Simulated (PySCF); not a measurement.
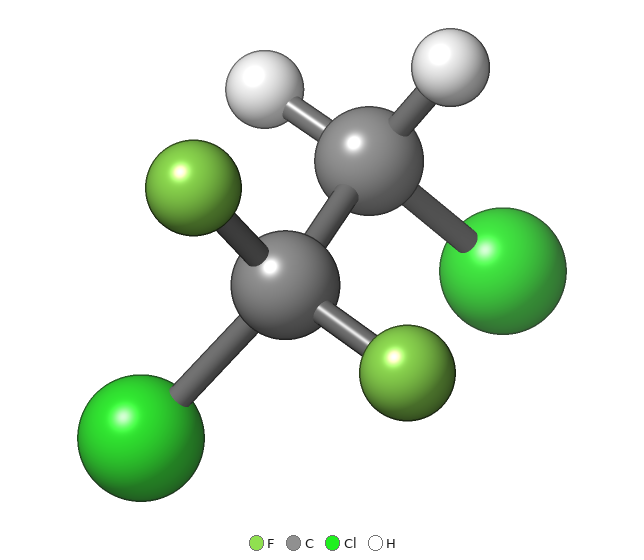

The computed structure is the end point of a PBE0-D3(BJ)/def2-SVP optimisation. No frequency run is at hand to confirm it as a minimum. Level of theory: PBE0-D3(BJ)/def2-SVP, gas phase (PySCF 2.14.0).

> Estimate the rotational constants.

3.264, 1.683, 1.403 GHz.

The PBE0-D3(BJ)/def2-SVP geometry optimisation behind this (8 atoms in its input) took 22 s of wall time on one thread of Arm Neoverse V1, with a peak memory of 0.42 GiB. The host was shared with other jobs.
